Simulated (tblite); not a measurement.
**C$_{4}$HF$_{5}$: geometry relaxation**

System: C$_{4}$HF$_{5}$.
Method: GFN2-xTB geometry optimisation, gas phase (tblite 0.8.0).

It belongs to a series of runs on one base structure; here: H on C replaced by CHF2.

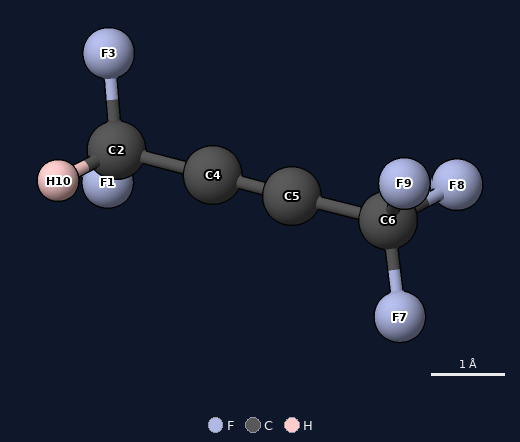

**Figure 1.** The starting structure (ball-and-stick view, seen at an oblique angle; atoms are numbered from 1 in the order of the input). Bond lengths as drawn: C–C 1.21 to 1.46 Å, C–F 1.34 to 1.36 Å and C–H 1.10 Å.

Input file
```
{"job": {"kind": "relax", "xc": "GFN2-xTB", "basis": "xTB"}, "charge": 0, "multiplicity": 1}
F     -2.291800    -0.308600    -1.462600
C     -2.028700     0.244500    -0.261100
F     -2.275000     1.563700    -0.347300
C     -0.607900     0.061300     0.033400
C      0.562700    -0.096600     0.282900
C      1.977500    -0.271700     0.548900
F      2.285100    -1.578900     0.677300
F      2.742900     0.242800    -0.442300
F      2.331600     0.349400     1.701200
H     -2.687400    -0.201300     0.504700
```

The first line tells a small driver script what to run in tblite; the rest is the geometry in Å.

Command:
```bash
OMP_NUM_THREADS=1 python <driver script> task.json out
```

Log
```
step      E/eV     max force
  0    -888.67181    1.298
  1    -888.66085    3.278
  2    -888.70310    0.342
  3    -888.70697    0.210
  4    -888.71017    0.147
  5    -888.71124    0.131
  6    -888.71194    0.060
  7    -888.71219    0.051
  8    -888.71235    0.034
  9    -888.71245    0.029
 10    -888.71252    0.022
 11    -888.71257    0.017
 12    -888.71260    0.015
 13    -888.71263    0.016
 14    -888.71267    0.020
 15    -888.71272    0.027
 16    -888.71276    0.029
 17    -888.71281    0.026
 18    -888.71287    0.028
 19    -888.71297    0.038
 20    -888.71310    0.036
 21    -888.71319    0.020
 22    -888.71321    0.005
```

Trajectory as extended XYZ (Å, eV, eV/Å), 23 frames, from step=0 to step=22
```
10
Properties=species:S:1:pos:R:3:forces:R:3 step=0 energy=-888.67181
F    -2.2918   -0.3086   -1.4626   -0.2670   0.0050  -0.0370
C    -2.0287    0.2445   -0.2611    0.5330   0.0010  -0.0920
F    -2.2750    1.5637   -0.3473   -0.3080   0.1710  -0.0550
C    -0.6079    0.0613    0.0334    0.9520  -0.3490   0.5120
C     0.5627   -0.0966    0.2829   -1.2210   0.2280  -0.3770
C     1.9775   -0.2717    0.5489    0.5290   0.0780   0.1460
F     2.2851   -1.5789    0.6773    0.0620   0.5210  -0.0360
F     2.7429    0.2428   -0.4423   -0.2900  -0.3200   0.5590
F     2.3316    0.3494    1.7012   -0.0180  -0.3440  -0.5560
H    -2.6874   -0.2013    0.5047    0.0280   0.0080  -0.0650
10
Properties=species:S:1:pos:R:3:forces:R:3 step=1 energy=-888.66085
F    -2.2956   -0.3086   -1.4631   -0.1490   0.0450   0.0500
C    -2.0211    0.2445   -0.2624    0.4180   0.0140  -0.0090
F    -2.2794    1.5661   -0.3480   -0.1690  -0.0100  -0.0370
C    -0.5943    0.0563    0.0407   -3.1170   0.2450  -0.4190
C     0.5453   -0.0933    0.2775    3.2120  -0.3550   0.5520
C     1.9850   -0.2706    0.5510   -0.3670   0.0790  -0.0310
F     2.2859   -1.5714    0.6768    0.0810   0.2400  -0.0100
F     2.7387    0.2383   -0.4343   -0.0940  -0.1530   0.2540
F     2.3314    0.3445    1.6932    0.0440  -0.1540  -0.2240
H    -2.6870   -0.2012    0.5037    0.1390   0.0500  -0.1270
10
Properties=species:S:1:pos:R:3:forces:R:3 step=2 energy=-888.70310
F    -2.2982   -0.3083   -1.4630   -0.1310   0.0410   0.0250
C    -2.0153    0.2446   -0.2631   -0.1060   0.0610  -0.0350
F    -2.2823    1.5671   -0.3486   -0.1400  -0.0290  -0.0390
C    -0.6072    0.0556    0.0413    0.1610  -0.1560   0.2250
C     0.5572   -0.0941    0.2785    0.0610   0.0480  -0.0770
C     1.9861   -0.2696    0.5517   -0.3400   0.0090  -0.0360
F     2.2868   -1.5668    0.6765    0.1320   0.0150   0.0170
F     2.7364    0.2354   -0.4294    0.0860  -0.0350   0.0350
F     2.3315    0.3415    1.6885    0.1240  -0.0180   0.0310
H    -2.6860   -0.2009    0.5026    0.1530   0.0640  -0.1440
10
Properties=species:S:1:pos:R:3:forces:R:3 step=3 energy=-888.70697
F    -2.3002   -0.3077   -1.4627   -0.1130   0.0350   0.0130
C    -2.0163    0.2455   -0.2636    0.0070   0.0470  -0.0400
F    -2.2846    1.5667   -0.3492   -0.1210  -0.0120  -0.0370
C    -0.6062    0.0534    0.0445    0.0500  -0.1150   0.1680
C     0.5592   -0.0935    0.2775   -0.0800   0.0560  -0.0890
C     1.9813   -0.2694    0.5513   -0.0420  -0.0100   0.0100
F     2.2888   -1.5662    0.6767    0.0870   0.0310   0.0120
F     2.7374    0.2347   -0.4285    0.0400  -0.0370   0.0460
F     2.3333    0.3410    1.6885    0.0750  -0.0280   0.0000
H    -2.6838   -0.1999    0.5004    0.0950   0.0330  -0.0830
10
Properties=species:S:1:pos:R:3:forces:R:3 step=4 energy=-888.71017
F    -2.3050   -0.3063   -1.4621   -0.0630   0.0260  -0.0110
C    -2.0153    0.2472   -0.2651    0.0030   0.0220  -0.0280
F    -2.2897    1.5665   -0.3507   -0.0650   0.0050  -0.0320
C    -0.6069    0.0489    0.0510   -0.0710  -0.0400   0.0640
C     0.5605   -0.0918    0.2747   -0.0820   0.0380  -0.0570
C     1.9779   -0.2693    0.5515    0.1420  -0.0250   0.0290
F     2.2924   -1.5639    0.6771    0.0390  -0.0270   0.0150
F     2.7385    0.2326   -0.4256    0.0400   0.0010  -0.0140
F     2.3363    0.3392    1.6874    0.0310   0.0030   0.0390
H    -2.6798   -0.1984    0.4968    0.0250  -0.0030  -0.0050
10
Properties=species:S:1:pos:R:3:forces:R:3 step=5 energy=-888.71124
F    -2.3080   -0.3053   -1.4621   -0.0370   0.0190  -0.0240
C    -2.0150    0.2483   -0.2662   -0.0240   0.0060  -0.0150
F    -2.2929    1.5665   -0.3518   -0.0370   0.0150  -0.0280
C    -0.6085    0.0463    0.0547   -0.0680  -0.0070   0.0180
C     0.5603   -0.0905    0.2728   -0.0240   0.0190  -0.0270
C     1.9784   -0.2697    0.5520    0.1290  -0.0140   0.0200
F     2.2946   -1.5635    0.6775    0.0200  -0.0390   0.0160
F     2.7397    0.2318   -0.4246    0.0390   0.0110  -0.0250
F     2.3381    0.3386    1.6876    0.0140   0.0070   0.0390
H    -2.6776   -0.1979    0.4951   -0.0120  -0.0170   0.0280
10
Properties=species:S:1:pos:R:3:forces:R:3 step=6 energy=-888.71194
F    -2.3109   -0.3042   -1.4626   -0.0180   0.0140  -0.0260
C    -2.0158    0.2492   -0.2672   -0.0360  -0.0060  -0.0010
F    -2.2960    1.5668   -0.3532   -0.0160   0.0150  -0.0220
C    -0.6105    0.0444    0.0578   -0.0180   0.0150  -0.0130
C     0.5600   -0.0892    0.2709    0.0250   0.0020  -0.0020
C     1.9806   -0.2701    0.5526    0.0570   0.0010   0.0030
F     2.2966   -1.5641    0.6781    0.0090  -0.0210   0.0130
F     2.7414    0.2314   -0.4245    0.0330   0.0050  -0.0100
F     2.3398    0.3383    1.6887    0.0030  -0.0020   0.0170
H    -2.6764   -0.1978    0.4945   -0.0390  -0.0210   0.0410
10
Properties=species:S:1:pos:R:3:forces:R:3 step=7 energy=-888.71219
F    -2.3122   -0.3036   -1.4632   -0.0130   0.0130  -0.0150
C    -2.0168    0.2494   -0.2676   -0.0260  -0.0090   0.0070
F    -2.2973    1.5671   -0.3541   -0.0110   0.0030  -0.0150
C    -0.6112    0.0440    0.0587    0.0120   0.0180  -0.0190
C     0.5601   -0.0888    0.2701    0.0300  -0.0030   0.0030
C     1.9823   -0.2703    0.5528    0.0080   0.0040  -0.0060
F     2.2975   -1.5647    0.6786    0.0060  -0.0010   0.0100
F     2.7427    0.2315   -0.4248    0.0290  -0.0030   0.0060
F     2.3404    0.3382    1.6894    0.0030  -0.0090   0.0000
H    -2.6766   -0.1981    0.4950   -0.0390  -0.0140   0.0290
10
Properties=species:S:1:pos:R:3:forces:R:3 step=8 energy=-888.71235
F    -2.3132   -0.3030   -1.4639   -0.0100   0.0110   0.0010
C    -2.0179    0.2493   -0.2676   -0.0080  -0.0080   0.0110
F    -2.2982    1.5673   -0.3549   -0.0090  -0.0100  -0.0070
C    -0.6113    0.0441    0.0587    0.0230   0.0160  -0.0190
C     0.5605   -0.0885    0.2698    0.0160  -0.0020   0.0000
C     1.9836   -0.2704    0.5528   -0.0190   0.0040  -0.0090
F     2.2981   -1.5652    0.6791    0.0060   0.0120   0.0060
F     2.7441    0.2315   -0.4248    0.0240  -0.0090   0.0170
F     2.3409    0.3380    1.6899    0.0040  -0.0110  -0.0080
H    -2.6776   -0.1986    0.4959   -0.0260  -0.0030   0.0090
10
Properties=species:S:1:pos:R:3:forces:R:3 step=9 energy=-888.71245
F    -2.3140   -0.3024   -1.4643   -0.0080   0.0070   0.0130
C    -2.0187    0.2491   -0.2674    0.0050  -0.0050   0.0110
F    -2.2989    1.5673   -0.3555   -0.0080  -0.0170   0.0010
C    -0.6110    0.0446    0.0583    0.0170   0.0120  -0.0170
C     0.5609   -0.0884    0.2695    0.0000   0.0000  -0.0050
C     1.9842   -0.2703    0.5527   -0.0220   0.0020  -0.0070
F     2.2985   -1.5652    0.6795    0.0040   0.0140   0.0020
F     2.7454    0.2313   -0.4246    0.0200  -0.0100   0.0190
F     2.3412    0.3377    1.6901    0.0040  -0.0080  -0.0090
H    -2.6788   -0.1989    0.4967   -0.0110   0.0050  -0.0070
10
Properties=species:S:1:pos:R:3:forces:R:3 step=10 energy=-888.71252
F    -2.3148   -0.3018   -1.4643   -0.0050   0.0000   0.0180
C    -2.0192    0.2488   -0.2671    0.0110  -0.0010   0.0060
F    -2.2997    1.5669   -0.3560   -0.0070  -0.0150   0.0080
C    -0.6105    0.0452    0.0576    0.0050   0.0080  -0.0140
C     0.5613   -0.0883    0.2692   -0.0110   0.0030  -0.0100
C     1.9844   -0.2703    0.5525   -0.0100   0.0000  -0.0020
F     2.2990   -1.5650    0.6799    0.0000   0.0070  -0.0010
F     2.7468    0.2310   -0.4239    0.0150  -0.0080   0.0140
F     2.3415    0.3372    1.6900    0.0010  -0.0020  -0.0040
H    -2.6799   -0.1991    0.4972    0.0020   0.0090  -0.0150
10
Properties=species:S:1:pos:R:3:forces:R:3 step=11 energy=-888.71257
F    -2.3154   -0.3014   -1.4640   -0.0040  -0.0080   0.0140
C    -2.0194    0.2486   -0.2668    0.0090   0.0020   0.0000
F    -2.3004    1.5665   -0.3562   -0.0070  -0.0060   0.0130
C    -0.6103    0.0457    0.0570   -0.0030   0.0040  -0.0100
C     0.5615   -0.0882    0.2688   -0.0090   0.0040  -0.0120
C     1.9844   -0.2702    0.5523    0.0030  -0.0010   0.0010
F     2.2993   -1.5647    0.6801   -0.0050  -0.0020  -0.0020
F     2.7481    0.2306   -0.4233    0.0110  -0.0040   0.0070
F     2.3417    0.3369    1.6899   -0.0040   0.0040   0.0020
H    -2.6806   -0.1991    0.4972    0.0090   0.0070  -0.0130
10
Properties=species:S:1:pos:R:3:forces:R:3 step=12 energy=-888.71260
F    -2.3160   -0.3013   -1.4636   -0.0030  -0.0130   0.0060
C    -2.0193    0.2486   -0.2666    0.0030   0.0040  -0.0040
F    -2.3010    1.5661   -0.3560   -0.0060   0.0040   0.0130
C    -0.6101    0.0461    0.0564   -0.0040   0.0020  -0.0070
C     0.5615   -0.0880    0.2683   -0.0010   0.0040  -0.0110
C     1.9844   -0.2702    0.5522    0.0090  -0.0010   0.0030
F     2.2994   -1.5646    0.6802   -0.0080  -0.0070  -0.0020
F     2.7490    0.2302   -0.4227    0.0070  -0.0010   0.0020
F     2.3418    0.3367    1.6899   -0.0080   0.0060   0.0050
H    -2.6808   -0.1989    0.4970    0.0100   0.0020  -0.0050
10
Properties=species:S:1:pos:R:3:forces:R:3 step=13 energy=-888.71263
F    -2.3165   -0.3015   -1.4631   -0.0030  -0.0140  -0.0020
C    -2.0192    0.2486   -0.2665   -0.0030   0.0050  -0.0070
F    -2.3016    1.5658   -0.3557   -0.0050   0.0110   0.0110
C    -0.6100    0.0465    0.0557   -0.0010   0.0010  -0.0030
C     0.5616   -0.0878    0.2676    0.0080   0.0030  -0.0090
C     1.9844   -0.2702    0.5522    0.0100   0.0000   0.0020
F     2.2993   -1.5646    0.6802   -0.0100  -0.0080  -0.0010
F     2.7501    0.2299   -0.4221    0.0050   0.0000  -0.0010
F     2.3417    0.3367    1.6899   -0.0110   0.0050   0.0050
H    -2.6808   -0.1987    0.4967    0.0090  -0.0030   0.0050
10
Properties=species:S:1:pos:R:3:forces:R:3 step=14 energy=-888.71267
F    -2.3172   -0.3020   -1.4626   -0.0020  -0.0110  -0.0100
C    -2.0192    0.2487   -0.2665   -0.0070   0.0040  -0.0070
F    -2.3025    1.5657   -0.3549   -0.0030   0.0150   0.0050
C    -0.6099    0.0470    0.0548    0.0050   0.0000   0.0010
C     0.5618   -0.0875    0.2666    0.0160   0.0040  -0.0070
C     1.9847   -0.2702    0.5521    0.0050   0.0000   0.0000
F     2.2990   -1.5648    0.6803   -0.0110  -0.0070   0.0010
F     2.7515    0.2295   -0.4214    0.0020   0.0010  -0.0020
F     2.3413    0.3368    1.6901   -0.0130   0.0030   0.0040
H    -2.6807   -0.1986    0.4964    0.0090  -0.0090   0.0150
10
Properties=species:S:1:pos:R:3:forces:R:3 step=15 energy=-888.71272
F    -2.3182   -0.3029   -1.4620   -0.0010  -0.0030  -0.0130
C    -2.0192    0.2489   -0.2666   -0.0070   0.0020  -0.0040
F    -2.3037    1.5658   -0.3540    0.0000   0.0120  -0.0030
C    -0.6095    0.0477    0.0536    0.0090  -0.0010   0.0030
C     0.5622   -0.0870    0.2652    0.0160   0.0040  -0.0060
C     1.9851   -0.2702    0.5521   -0.0030   0.0010  -0.0030
F     2.2984   -1.5651    0.6804   -0.0110  -0.0020   0.0040
F     2.7534    0.2290   -0.4205    0.0000   0.0010  -0.0020
F     2.3406    0.3369    1.6904   -0.0130  -0.0020   0.0020
H    -2.6803   -0.1985    0.4963    0.0100  -0.0120   0.0220
10
Properties=species:S:1:pos:R:3:forces:R:3 step=16 energy=-888.71276
F    -2.3191   -0.3038   -1.4616    0.0010   0.0080  -0.0090
C    -2.0194    0.2491   -0.2668   -0.0030  -0.0020   0.0010
F    -2.3048    1.5660   -0.3530    0.0030   0.0020  -0.0100
C    -0.6090    0.0485    0.0524    0.0080   0.0000   0.0030
C     0.5628   -0.0863    0.2637    0.0090   0.0060  -0.0070
C     1.9856   -0.2702    0.5520   -0.0100   0.0010  -0.0050
F     2.2976   -1.5654    0.6806   -0.0090   0.0030   0.0050
F     2.7553    0.2285   -0.4197   -0.0010   0.0000   0.0000
F     2.3397    0.3370    1.6908   -0.0120  -0.0060  -0.0010
H    -2.6797   -0.1987    0.4967    0.0140  -0.0120   0.0230
10
Properties=species:S:1:pos:R:3:forces:R:3 step=17 energy=-888.71281
F    -2.3200   -0.3045   -1.4614    0.0020   0.0170  -0.0020
C    -2.0195    0.2493   -0.2669    0.0030  -0.0050   0.0060
F    -2.3059    1.5663   -0.3523    0.0050  -0.0100  -0.0140
C    -0.6085    0.0492    0.0513    0.0030   0.0020   0.0020
C     0.5636   -0.0856    0.2620   -0.0020   0.0070  -0.0080
C     1.9859   -0.2702    0.5518   -0.0120   0.0010  -0.0060
F     2.2966   -1.5658    0.6808   -0.0070   0.0060   0.0060
F     2.7571    0.2281   -0.4189   -0.0010  -0.0010   0.0020
F     2.3385    0.3371    1.6911   -0.0090  -0.0080  -0.0020
H    -2.6789   -0.1991    0.4974    0.0180  -0.0090   0.0170
10
Properties=species:S:1:pos:R:3:forces:R:3 step=18 energy=-888.71287
F    -2.3212   -0.3051   -1.4611    0.0030   0.0250   0.0090
C    -2.0196    0.2494   -0.2670    0.0100  -0.0080   0.0110
F    -2.3072    1.5664   -0.3516    0.0060  -0.0220  -0.0170
C    -0.6077    0.0502    0.0498   -0.0050   0.0030  -0.0020
C     0.5645   -0.0845    0.2596   -0.0160   0.0080  -0.0100
C     1.9860   -0.2702    0.5515   -0.0110   0.0010  -0.0050
F     2.2951   -1.5661    0.6813   -0.0040   0.0080   0.0050
F     2.7595    0.2275   -0.4178    0.0000  -0.0030   0.0040
F     2.3366    0.3369    1.6915   -0.0050  -0.0080  -0.0020
H    -2.6773   -0.1999    0.4988    0.0220  -0.0040   0.0080
10
Properties=species:S:1:pos:R:3:forces:R:3 step=19 energy=-888.71297
F    -2.3230   -0.3056   -1.4606    0.0040   0.0300   0.0190
C    -2.0197    0.2495   -0.2670    0.0170  -0.0100   0.0150
F    -2.3092    1.5662   -0.3508    0.0060  -0.0330  -0.0170
C    -0.6067    0.0518    0.0474   -0.0150   0.0040  -0.0060
C     0.5660   -0.0826    0.2554   -0.0290   0.0070  -0.0100
C     1.9861   -0.2700    0.5508   -0.0060   0.0010  -0.0020
F     2.2926   -1.5664    0.6821   -0.0010   0.0080   0.0020
F     2.7634    0.2264   -0.4159    0.0010  -0.0040   0.0050
F     2.3335    0.3365    1.6922    0.0000  -0.0060  -0.0010
H    -2.6741   -0.2012    0.5013    0.0240   0.0030  -0.0050
10
Properties=species:S:1:pos:R:3:forces:R:3 step=20 energy=-888.71310
F    -2.3254   -0.3058   -1.4596    0.0030   0.0260   0.0240
C    -2.0194    0.2495   -0.2668    0.0180  -0.0080   0.0140
F    -2.3119    1.5655   -0.3501    0.0050  -0.0320  -0.0120
C    -0.6055    0.0541    0.0441   -0.0200   0.0030  -0.0090
C     0.5676   -0.0798    0.2497   -0.0310   0.0040  -0.0080
C     1.9860   -0.2698    0.5498    0.0010   0.0010   0.0010
F     2.2891   -1.5668    0.6833    0.0010   0.0050  -0.0020
F     2.7687    0.2249   -0.4132    0.0010  -0.0050   0.0050
F     2.3292    0.3358    1.6930    0.0040  -0.0010   0.0010
H    -2.6694   -0.2030    0.5047    0.0200   0.0070  -0.0140
10
Properties=species:S:1:pos:R:3:forces:R:3 step=21 energy=-888.71319
F    -2.3272   -0.3055   -1.4585    0.0000   0.0130   0.0150
C    -2.0190    0.2493   -0.2664    0.0100  -0.0040   0.0070
F    -2.3138    1.5645   -0.3497    0.0020  -0.0170  -0.0050
C    -0.6048    0.0559    0.0416   -0.0130   0.0010  -0.0070
C     0.5684   -0.0777    0.2452   -0.0180   0.0000  -0.0030
C     1.9858   -0.2696    0.5491    0.0040   0.0010   0.0040
F     2.2864   -1.5670    0.6842    0.0000   0.0010  -0.0050
F     2.7726    0.2236   -0.4111    0.0000  -0.0040   0.0040
F     2.3260    0.3353    1.6936    0.0050   0.0040   0.0020
H    -2.6656   -0.2042    0.5070    0.0100   0.0050  -0.0120
10
Properties=species:S:1:pos:R:3:forces:R:3 step=22 energy=-888.71321
F    -2.3276   -0.3052   -1.4580   -0.0020   0.0030   0.0040
C    -2.0187    0.2492   -0.2661    0.0020   0.0000   0.0010
F    -2.3142    1.5640   -0.3498    0.0000  -0.0030  -0.0010
C    -0.6049    0.0562    0.0409   -0.0030  -0.0010  -0.0040
C     0.5684   -0.0773    0.2443   -0.0040  -0.0010   0.0010
C     1.9856   -0.2695    0.5490    0.0020   0.0010   0.0030
F     2.2859   -1.5669    0.6843   -0.0010  -0.0010  -0.0040
F     2.7734    0.2233   -0.4106    0.0000  -0.0020   0.0010
F     2.3254    0.3352    1.6937    0.0030   0.0040   0.0020
H    -2.6645   -0.2044    0.5072    0.0030   0.0000  -0.0030
```

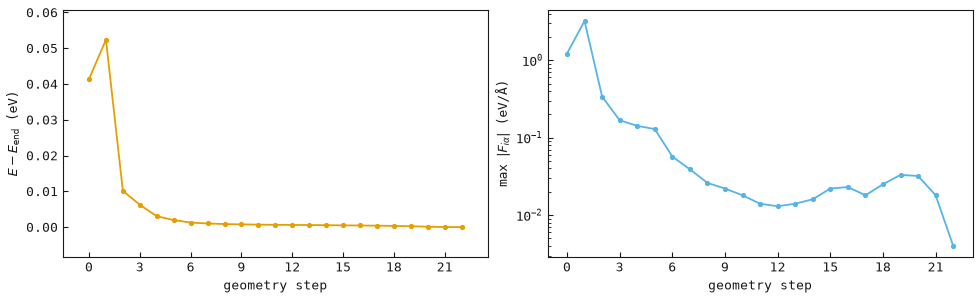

**Figure 2.** Progress of the relaxation, step by step (steps are counted from 0).

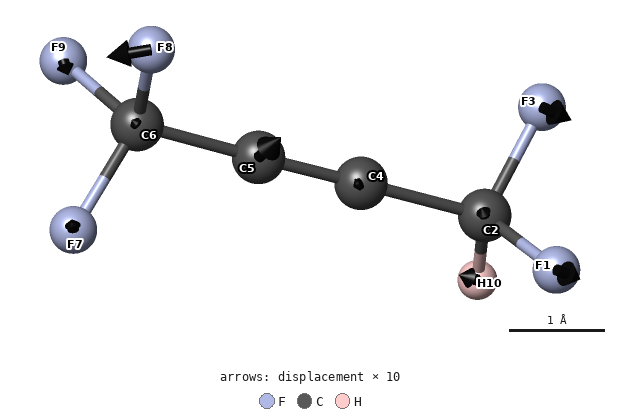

**Figure 3.** The starting structure with the displacements as black arrows, magnified 10 times (ball-and-stick view, seen at a tilt). The two geometries are laid on each other by the best rigid fit. The largest move after the best rigid fit is that of F8, 0.048 Å. Largest moves by element: F 0.048 Å, C 0.044 Å, H 0.023 Å. Distances before and after: C6–F9 1.356 → 1.338 Å, C5–C6 1.450 → 1.462 Å, C6–F7 1.349 → 1.339 Å, C4–C5 1.207 → 1.198 Å. Among the angles that change: F3–C2–C4 108.3° → 110.7°, C2–C4–C5 179.5° → 177.3°, F1–C2–C4 108.5° → 110.7°. Over 22 geometry steps the energy falls by 0.041 eV. The largest force component goes from 1.2 to 0.004 eV/Å. (Atoms are counted from 1 in the order of the input.)

Key numbers

- outcome: converged
- total energy: −888.7132 eV
- hardware: 1 CPU thread, shared host
- peak memory: 0.17 GiB

Time and hardware: the GFN2-xTB geometry optimisation behind this (10 atoms in its input) took 0.11 s on one thread of Arm Neoverse V1. The machine was shared, so the time is rough.
